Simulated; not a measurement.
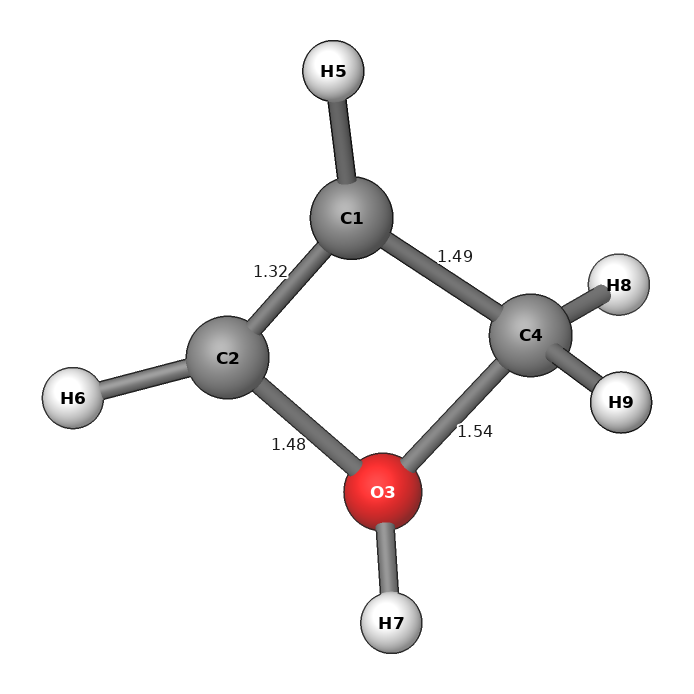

The numbers beside the sticks are distances in Å. Sticks don't show bond order. State: charge +1, singlet. Computed geometry: PBE0-D4/def2-TZVP optimisation. No frequency run is at hand to confirm it as a minimum.

### Which of the marked bonds are single, double, triple or aromatic?

C1–C2 double; C1–C4 single; C2–O3 single; O3–C4 single. This is one Lewis structure.

### Write the SMILES.

C1=C[OH+]C1

Time and hardware: the PBE0-D4/def2-TZVP relaxation behind this (9 atoms in its input) took 22 s of wall time on 2 threads of Arm Neoverse V2. The host was shared, and the program was a development build.
